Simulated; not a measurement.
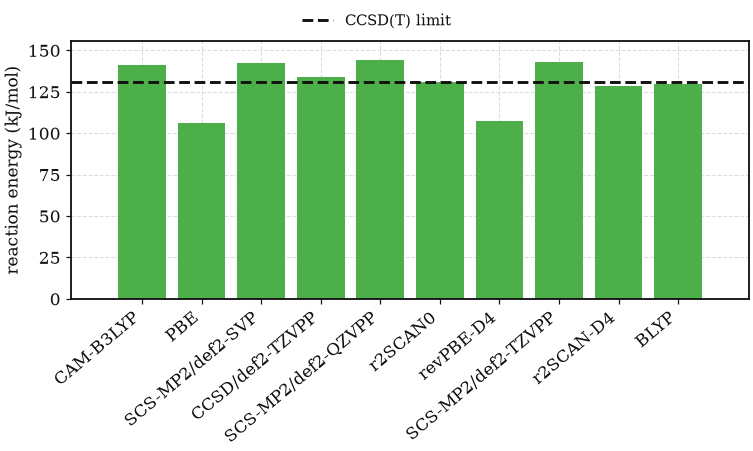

Electronic reaction energy of AlBNH₅O (B[O][AlH][NH2]) + SiH₄ ([SiH4]) → AlSiNH₆ ([NH2][AlH][SiH3]) + BH₃O (BO) (SMILES in brackets) at several levels (functionals in def2-TZVPP unless a basis is named), isolated molecules at PBE0-D4 triple-zeta geometries, minima by their frequencies, no zero-point or thermal terms. The line is frozen-core CCSD(T) at the basis limit (MP2 extrapolated from triple and quadruple zeta, plus CCSD(T) less MP2 in a smaller set). No dispersion term is added to CAM-B3LYP, PBE, r2SCAN0 and BLYP. The distance of SCS-MP2/def2-SVP, CCSD/def2-TZVPP, SCS-MP2/def2-QZVPP and SCS-MP2/def2-TZVPP to the limit includes basis error.

**What range do the values span, the line included?**

From 106.2 kJ/mol (PBE) to 144.0 kJ/mol (SCS-MP2/def2-QZVPP).

**What do zero-point energy and temperature add?**

Zero-point change 9.2 kJ/mol; at 298.15 K and 1 bar the CCSD(T) limit plus thermal terms gives an enthalpy of reaction of 139.0 and a free energy of 134.1 kJ/mol (harmonic PBE0-D4 modes, ideal gas).

Caveats: one conformer of each flexible molecule.
